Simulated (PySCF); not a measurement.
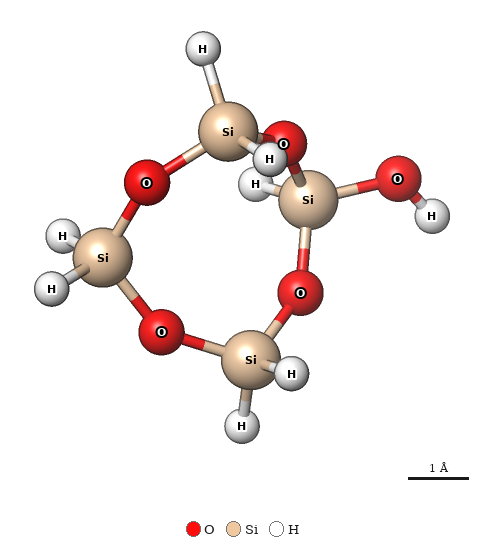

Figure 1. The starting structure (ball-and-stick view, seen at a tilt).

Geometry relaxation, with input and output: Si4H8O5

System: Si4H8O5.
Method: PBE0-D3(BJ)/def2-SVP geometry optimisation, gas phase (PySCF 2.14.0).

Output
```
step   0  E = -1537.76041663  max force = 0.048711
step   1  E = -1537.77713077  max force = 0.006379
step   2  E = -1537.77754219  max force = 0.002248
step   3  E = -1537.77764795  max force = 0.001334
step   4  E = -1537.77770446  max force = 0.001647
step   5  E = -1537.77782244  max force = 0.002444
step   6  E = -1537.77796371  max force = 0.003163
step   7  E = -1537.77809092  max force = 0.002516
step   8  E = -1537.77823553  max force = 0.000676
step   9  E = -1537.77827239  max force = 0.000610
step  10  E = -1537.77830518  max force = 0.002626
step  11  E = -1537.77835997  max force = 0.000839
step  12  E = -1537.77841455  max force = 0.001019
step  13  E = -1537.77846296  max force = 0.001177
step  14  E = -1537.77848224  max force = 0.000976
step  15  E = -1537.77849456  max force = 0.000773
step  16  E = -1537.77849994  max force = 0.000705
step  17  E = -1537.77852026  max force = 0.000890
step  18  E = -1537.77856280  max force = 0.001078
step  19  E = -1537.77873355  max force = 0.001994
step  20  E = -1537.77888362  max force = 0.001907
step  21  E = -1537.77897614  max force = 0.001521
step  22  E = -1537.77912656  max force = 0.001631
step  23  E = -1537.77921228  max force = 0.002127
step  24  E = -1537.77941071  max force = 0.002179
step  25  E = -1537.77959267  max force = 0.002047
step  26  E = -1537.77960426  max force = 0.002418
step  27  E = -1537.77980906  max force = 0.001530
step  28  E = -1537.77985614  max force = 0.001270
step  29  E = -1537.77995981  max force = 0.001431
step  30  E = -1537.78005031  max force = 0.001602
step  31  E = -1537.78021022  max force = 0.002002
step  32  E = -1537.78027634  max force = 0.001141
step  33  E = -1537.78029959  max force = 0.000625
step  34  E = -1537.78030663  max force = 0.000431
optimisation converged
```

Trajectory as extended XYZ (Å, eV, eV/Å), 6 of the 35 frames kept, from step=0 to step=34
```
17
Properties=species:S:1:pos:R:3:forces:R:3 step=0 energy=-41844.59230
O    -0.5085    1.3671   -0.8735    0.0937   0.4420  -0.2048
Si   -1.5998    0.2676   -1.3523   -0.6992   0.3529  -0.3491
O    -1.8517   -0.8660   -0.2328    0.0153  -0.4486   0.5145
Si   -1.2011   -1.7428    0.9909   -2.5048  -0.4722   0.1665
O     0.3770   -1.8348    0.9407    1.2651  -0.3273   0.1132
Si    1.7771   -1.1618    0.4788    0.9549  -0.5823   0.4337
O     1.6740    0.4368    0.3495    0.2310   0.4888   0.0270
Si    0.7179    1.7148    0.1230   -0.5861   0.2513   0.9661
O     1.6548    2.8292   -0.5299    0.9064   1.6418  -0.9852
H    -1.0688   -0.3717   -2.5378    0.0974  -0.2767  -0.8079
H    -2.8697    0.9769   -1.4498   -0.4886   0.2347  -0.4635
H    -1.6156   -1.0948    2.2471   -0.0990  -0.0003   0.3152
H    -1.7280   -3.0931    0.7491   -0.1731  -0.3616   0.3043
H     2.0995   -1.7096   -0.8213    0.3759  -0.3677  -0.6561
H     2.7022   -1.4111    1.5783    0.5598  -0.2928   0.1706
H     0.1548    2.1444    1.4125   -0.0792   0.0168   0.2189
H     1.2763    3.5486   -1.0527    0.1307  -0.2989   0.2365
17
Properties=species:S:1:pos:R:3:forces:R:3 step=7 energy=-41845.07324
O    -0.5063    1.5026   -0.7403   -0.0013  -0.0195   0.0224
Si   -1.7405    0.5248   -1.2340    0.0025  -0.0409   0.0340
O    -1.8669   -0.7945   -0.2529    0.0248   0.0473  -0.0302
Si   -1.3248   -1.9480    0.7925    0.1059  -0.0231   0.0305
O     0.3241   -1.9278    0.8903   -0.1185   0.0565  -0.0345
Si    1.8022   -1.2193    0.7066    0.0584   0.0398  -0.0147
O     1.6510    0.4097    0.4936   -0.0703  -0.0647   0.0405
Si    0.8681    1.7984    0.1223    0.0882   0.0598  -0.0885
O     1.8890    2.6974   -0.8128   -0.1294  -0.0418   0.0698
H    -1.4595    0.0717   -2.6221   -0.0088   0.0002  -0.0088
H    -3.0091    1.2918   -1.1511   -0.0015  -0.0005  -0.0095
H    -1.8854   -1.6628    2.1398   -0.0116  -0.0134  -0.0043
H    -1.7432   -3.2791    0.2849   -0.0104  -0.0022   0.0090
H     2.4599   -1.7962   -0.4949    0.0062  -0.0103   0.0037
H     2.5897   -1.4590    1.9419    0.0063  -0.0025  -0.0049
H     0.4960    2.4901    1.3750    0.0103   0.0044   0.0012
H     1.4469    3.3003   -1.4181    0.0491   0.0110  -0.0158
17
Properties=species:S:1:pos:R:3:forces:R:3 step=14 energy=-41845.08389
O    -0.5348    1.6205   -0.5952   -0.0065   0.0078  -0.0085
Si   -1.8559    0.7281   -1.0163   -0.0068  -0.0027  -0.0128
O    -1.8288   -0.7447   -0.2863    0.0003   0.0040   0.0123
Si   -1.2905   -2.1013    0.4771   -0.0106  -0.0019  -0.0045
O     0.3156   -1.9780    0.8141    0.0054  -0.0202  -0.0056
Si    1.7515   -1.1832    0.9678    0.0141  -0.0091  -0.0142
O     1.5518    0.4129    0.6280   -0.0104   0.0263   0.0502
Si    0.9565    1.8303    0.0722    0.0112  -0.0076  -0.0103
O     1.9931    2.3831   -1.0818    0.0166   0.0037  -0.0155
H    -1.8450    0.5374   -2.4919    0.0009  -0.0008   0.0010
H    -3.0729    1.4542   -0.5714   -0.0003  -0.0012  -0.0013
H    -2.0418   -2.2537    1.7506   -0.0009  -0.0008   0.0005
H    -1.4962   -3.2666   -0.4218    0.0018  -0.0017  -0.0003
H     2.7237   -1.7705    0.0096   -0.0022   0.0006  -0.0006
H     2.2178   -1.3148    2.3722   -0.0008   0.0020  -0.0001
H     0.8394    2.7708    1.2051   -0.0014  -0.0012   0.0018
H     1.6074    2.8756   -1.8112   -0.0102   0.0027   0.0078
17
Properties=species:S:1:pos:R:3:forces:R:3 step=20 energy=-41845.09482
O    -0.6638    1.7063   -0.5208   -0.0268   0.0319  -0.0190
Si   -1.9053    0.7227   -0.9844    0.0648  -0.0394   0.0073
O    -1.6299   -0.8124   -0.4669   -0.0890  -0.0465  -0.0229
Si   -1.0105   -2.2556    0.0267    0.0199   0.0673  -0.0032
O     0.5045   -2.0353    0.6374    0.0026  -0.0385   0.0073
Si    1.6540   -1.0360    1.2733   -0.0022   0.0045  -0.0506
O     1.2688    0.5343    0.9636    0.0249   0.0057   0.0696
Si    0.8165    1.8933    0.1785    0.0332   0.0234  -0.0253
O     1.9362    2.1936   -0.9989   -0.0980  -0.0209   0.0417
H    -1.9852    0.7331   -2.4702   -0.0014  -0.0003   0.0005
H    -3.1640    1.2215   -0.3733    0.0026  -0.0029   0.0105
H    -1.8944   -2.8110    1.0855    0.0017   0.0081   0.0020
H    -0.9167   -3.1726   -1.1391    0.0027   0.0062  -0.0013
H     2.9555   -1.3687    0.6404    0.0059  -0.0005   0.0068
H     1.6935   -1.2124    2.7482   -0.0030  -0.0067  -0.0012
H     0.7212    2.9898    1.1635    0.0095   0.0117  -0.0130
H     1.6108    2.7098   -1.7427    0.0527  -0.0030  -0.0092
17
Properties=species:S:1:pos:R:3:forces:R:3 step=27 energy=-41845.12000
O    -0.6443    1.6259   -0.5091   -0.0195   0.0490  -0.0214
Si   -1.9534    0.7360   -0.9695    0.0017  -0.0787   0.0072
O    -1.7922   -0.8386   -0.5097    0.0361   0.0231   0.0244
Si   -0.9789   -2.2126   -0.0913   -0.0644   0.0192  -0.0230
O     0.4777   -1.8518    0.5834    0.0199  -0.0053  -0.0321
Si    1.5696   -0.9207    1.3953    0.0040   0.0495   0.0093
O     1.1464    0.6762    1.2837   -0.0079   0.0128  -0.0135
Si    0.8214    1.8660    0.1980   -0.0013  -0.0537   0.0612
O     2.0095    1.7937   -0.9438    0.0277  -0.0257  -0.0072
H    -2.0583    0.8047   -2.4523   -0.0019  -0.0020   0.0029
H    -3.1636    1.2896   -0.3109   -0.0027   0.0037  -0.0006
H    -1.8093   -2.9504    0.8961   -0.0016   0.0007  -0.0013
H    -0.7328   -3.0213   -1.3142    0.0030   0.0014   0.0019
H     2.9044   -1.1432    0.7839    0.0094  -0.0002   0.0113
H     1.5480   -1.2778    2.8368    0.0002  -0.0029  -0.0037
H     0.7789    3.1576    0.9125    0.0052  -0.0020  -0.0116
H     1.8680    2.2668   -1.7679   -0.0080   0.0110  -0.0037
17
Properties=species:S:1:pos:R:3:forces:R:3 step=34 energy=-41845.13354
O    -0.7351    1.7307   -0.5436    0.0019  -0.0056   0.0001
Si   -2.0202    0.7373   -0.8543    0.0096   0.0053   0.0017
O    -1.6558   -0.8263   -0.4940   -0.0074  -0.0086  -0.0034
Si   -0.7691   -2.1911   -0.2324   -0.0014   0.0098   0.0018
O     0.6489   -1.8172    0.5214    0.0048  -0.0022  -0.0026
Si    1.4853   -0.8090    1.5286   -0.0113   0.0021  -0.0010
O     0.9748    0.7535    1.3150    0.0202   0.0000  -0.0039
Si    0.7742    1.8500    0.1074   -0.0222   0.0030   0.0087
O     1.9137    1.4798   -1.0291    0.0114  -0.0077  -0.0013
H    -2.3413    0.8449   -2.3025   -0.0024  -0.0001   0.0006
H    -3.1659    1.1568   -0.0073   -0.0002   0.0008  -0.0010
H    -1.5693   -3.0964    0.6338   -0.0004   0.0008   0.0001
H    -0.4419   -2.8270   -1.5351   -0.0005   0.0017  -0.0004
H     2.9281   -0.9354    1.2046    0.0008  -0.0015   0.0049
H     1.2003   -1.1644    2.9428   -0.0013  -0.0009   0.0005
H     0.9194    3.2129    0.6554    0.0005   0.0013  -0.0035
H     1.8449    1.9012   -1.8899   -0.0020   0.0018  -0.0013
```

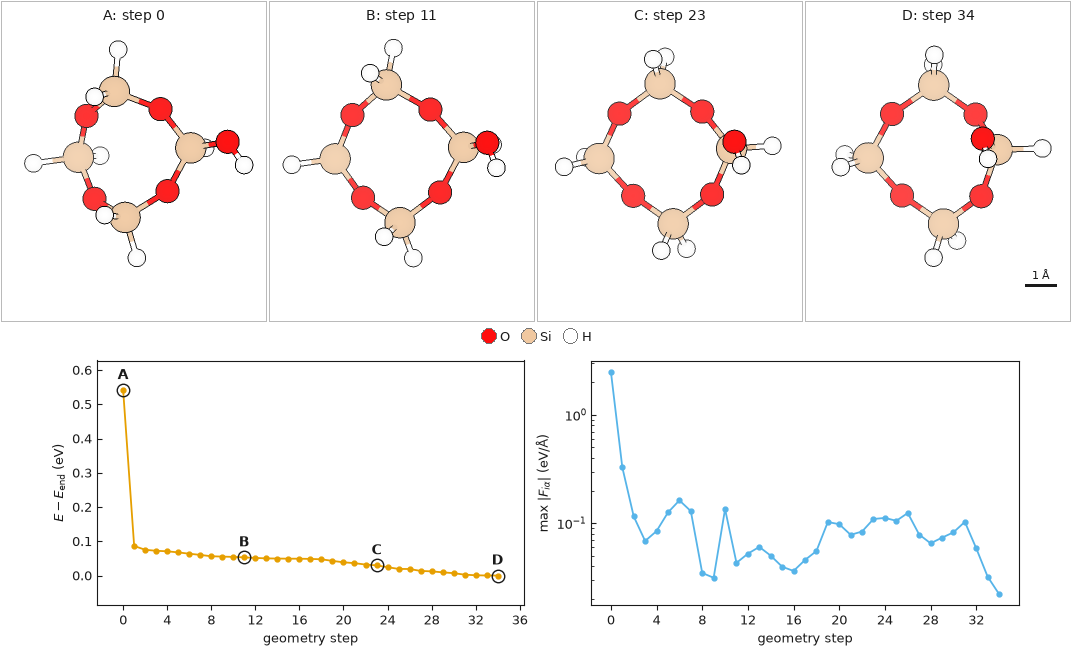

Figure 2. Frames of the relaxation (ball-and-stick view, seen at a tilt) above the curves, on which the letters mark them (steps are counted from 0).

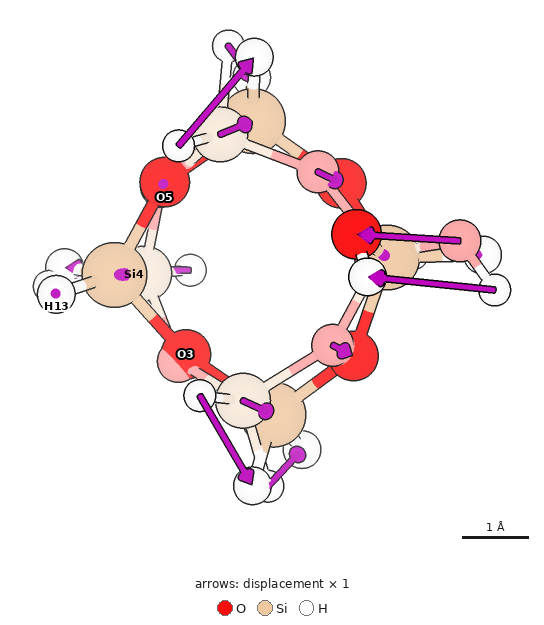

Figure 3. Start (faint) and end (solid) with the displacements as pink arrows, at true length (ball-and-stick view, seen at a tilt). The two geometries are laid on each other by the best rigid fit. The atom that moves furthest after the best rigid fit is H17 (2.31 Å). By element the largest moves are H 2.31 Å, O 1.79 Å, Si 1.04 Å. Distances before and after: Si4–O5 1.582 → 1.649 Å, Si8–O9 1.596 → 1.651 Å, Si6–O7 1.607 → 1.658 Å, Si2–H10 1.448 → 1.487 Å. Among the angles that change: Si2–O3–Si4 146.3° → 160.2°, Si6–O7–Si8 146.9° → 139.6°, H10–Si2–H11 118.7° → 111.6°. Over 34 geometry steps the energy falls by 0.541 eV. The largest force component goes from 2.5 to 0.022 eV/Å. (Atoms are counted from 1 in the order of the input.)

This output came from the following input.

The input
```
{"job": {"xc": "PBE0", "basis": "def2-SVP", "d3": "d3bj", "grid": 2, "kind": "geom", "shake": 0.01}, "charge": 0, "multiplicity": 1}
O     -0.508516     1.367053    -0.873472
Si    -1.599786     0.267654    -1.352267
O     -1.851704    -0.865984    -0.232764
Si    -1.201113    -1.742799     0.990933
O      0.376976    -1.834768     0.940702
Si     1.777057    -1.161793     0.478784
O      1.674021     0.436842     0.349464
Si     0.717900     1.714848     0.123031
O      1.654766     2.829178    -0.529872
H     -1.068815    -0.371712    -2.537829
H     -2.869649     0.976890    -1.449785
H     -1.615549    -1.094834     2.247133
H     -1.727999    -3.093098     0.749143
H      2.099506    -1.709610    -0.821321
H      2.702215    -1.411085     1.578336
H      0.154831     2.144395     1.412519
H      1.276344     3.548625    -1.052645
```

The first line tells a small driver script what to run in PySCF; the rest is the geometry in Å.

Run as:
```bash
OMP_NUM_THREADS=1 python <driver script> task.json out
```

Summary

- outcome: converged
- total energy: −1537.780307 hartree
- dipole moment: 1.39 D
- point group: C1
- hardware: 1 CPU thread, shared host
- wall time: 9.2 min
- peak memory: 1.1 GiB

Hardware used: one thread of Intel Xeon 6975P-C. The machine was shared with other jobs.
